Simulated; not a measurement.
## Ligand exchange: KCl + C2Cl3F3 → KF + C2Cl4F2

Species: KCl, singlet; C2Cl3F3 (1,1,1-trichlorotrifluoroethane) `FC(F)(F)C(Cl)(Cl)Cl`, singlet; KF, singlet; C2Cl4F2 (1,1,1,2-tetrachloro-2,2-difluoroethane) `FC(F)(Cl)C(Cl)(Cl)Cl`, singlet. The partners trade Cl for F: K–Cl and C–F bonds give way to K–F and C–Cl.

Shapes, held fixed at every level: PBE0-D4/def2-TZVP. Programs: an electronic-structure code. The zero-point and thermal change to 298 K, harmonic and unscaled (PBE0-D4/def2-TZVP), is -3.7 kJ/mol.

```json
{"level": "PBE-D4/def2-TZVPP", "kind": "GGA", "ΔH(298 K) (kJ/mol)": "+90.9", "less CCSD(T)/def2-TZVPP": "-25.6"}
{"level": "B3LYP-D4/def2-TZVPP", "kind": "global hybrid", "ΔH(298 K) (kJ/mol)": "+102.9", "less CCSD(T)/def2-TZVPP": "-13.6"}
{"level": "BHLYP-D4/def2-TZVPP", "kind": "global hybrid", "ΔH(298 K) (kJ/mol)": "+124.9", "less CCSD(T)/def2-TZVPP": "+8.4"}
{"level": "PBE0-D4/def2-TZVPP", "kind": "global hybrid", "ΔH(298 K) (kJ/mol)": "+110.7", "less CCSD(T)/def2-TZVPP": "-5.8"}
{"level": "B2PLYP/def2-TZVPP", "kind": "double hybrid", "ΔH(298 K) (kJ/mol)": "+109.8", "less CCSD(T)/def2-TZVPP": "-6.7"}
{"level": "CCSD/def2-SVP", "kind": "coupled cluster or CI", "ΔH(298 K) (kJ/mol)": "+134.8", "less CCSD(T)/def2-TZVPP": "+18.3"}
{"level": "CCSD/def2-TZVPP", "kind": "coupled cluster or CI", "ΔH(298 K) (kJ/mol)": "+124.0", "less CCSD(T)/def2-TZVPP": "+7.5"}
{"level": "CCSD(T)/def2-TZVPP", "kind": "coupled cluster or CI", "ΔH(298 K) (kJ/mol)": "+116.5", "less CCSD(T)/def2-TZVPP": "0.0"}
```

The highest level, CCSD(T)/def2-TZVPP, gives ΔH(298 K) = +116.5 kJ/mol; the levels span +90.9 to +134.8. The column of differences is taken from that level and isn't an error. No measured value is set beside it here. Outer-core shells of K are correlated in most correlated rows, in sets that cover them unevenly.

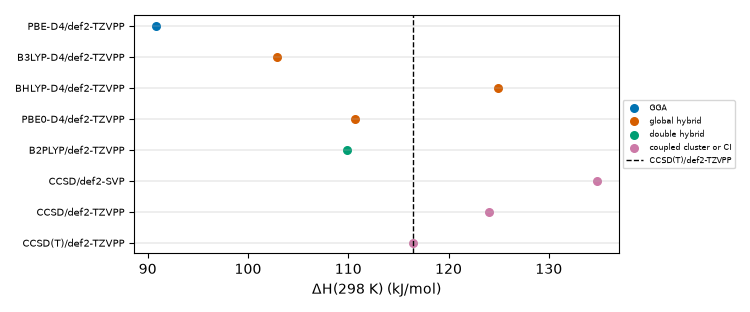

The values of the table, level by level.

Run times: 32 timed runs behind this (inputs of 2 to 8 atoms) took 0.25 to 78 s of wall time each (median 4.6 s), on 2 threads of AMD EPYC 7R13 (where recorded), plus one NVIDIA H100 GPU for 16 of the runs. Of these: CCSD(T)/def2-SVP single point (4 runs), 0.25 to 5 s each on 2 threads, plus one NVIDIA H100 GPU for 2 of the runs; PBE0-D4/def2-TZVP vibrational analysis (4 runs), 3.5 to 78 s each on 2 threads, plus one NVIDIA H100 GPU for 2 of the runs. This isn't a like-for-like benchmark. Some hosts and some GPUs were shared, and the program was a development build.
